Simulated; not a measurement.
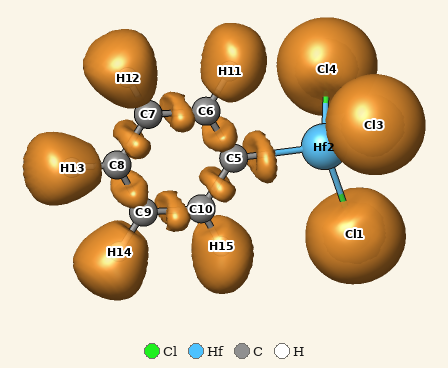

The picture shows: C₆H₅Cl₃Hf. Isosurface of the ELF at 0.8 (orange), seen at a tilt. Only the valence region is drawn (cores and ρ < 0.01 e/Å³ removed).

Geometry: PBE0-D4/def2-TZVP; core potentials replace the inner electrons of Hf.

Level of theory: RKS PBE0-D4/def2-TZVPP.

```yaml
atoms:
  - { symbol: Cl, position_ang: [-0.9125, -3.7442, -1.2799] }
  - { symbol: Hf, position_ang: [-0.0016, -1.7315, -2.0247] }
  - { symbol: Cl, position_ang: [2.2321, -1.9295, -2.6643] }
  - { symbol: Cl, position_ang: [-1.2810, -0.7216, -3.6921] }
  - { symbol: C, position_ang: [-0.0298, -0.3723, -0.3307] }
  - { symbol: C, position_ang: [0.4857, 0.9149, -0.5390] }
  - { symbol: C, position_ang: [0.5093, 1.8547, 0.4793] }
  - { symbol: C, position_ang: [0.0148, 1.5229, 1.7326] }
  - { symbol: C, position_ang: [-0.5009, 0.2556, 1.9653] }
  - { symbol: C, position_ang: [-0.5227, -0.6815, 0.9441] }
  - { symbol: H, position_ang: [0.8798, 1.2007, -1.5123] }
  - { symbol: H, position_ang: [0.9123, 2.8446, 0.2974] }
  - { symbol: H, position_ang: [0.0316, 2.2554, 2.5318] }
  - { symbol: H, position_ang: [-0.8866, -0.0012, 2.9455] }
  - { symbol: H, position_ang: [-0.9303, -1.6670, 1.1470] }
```

### Describe the localisation domains.

At this value the surface marks out six regions between bonded C–C atoms (shared pairs), five regions around hydrogen nuclei, one lobe of the valence shell of C pointing towards Hf and three regions wrapped around Cl (the valence shell of each).

Values along some short contacts:
C–C (1.39 Å): the ELF peaks at about 0.95 between the atoms: a covalent bond. C–Hf (2.17 Å): the ELF peaks at about 0.95 in the valence shell of C, 0.7 Å from its nucleus, and is about 0.50 at the midpoint.

The PBE0-D4/def2-TZVPP single point behind this (15 atoms in its input) took 13 s on one NVIDIA H100 GPU, with 5 threads of AMD EPYC 7R13. Launch command: `dft run in.yaml --threads 5 --pin off --events-out ev --progress --plain --max-ram 66560MiB --backend cuda --devices 0, --max-vram 37GiB`. The host and GPU were shared, so the time is rough. The program was a development build.
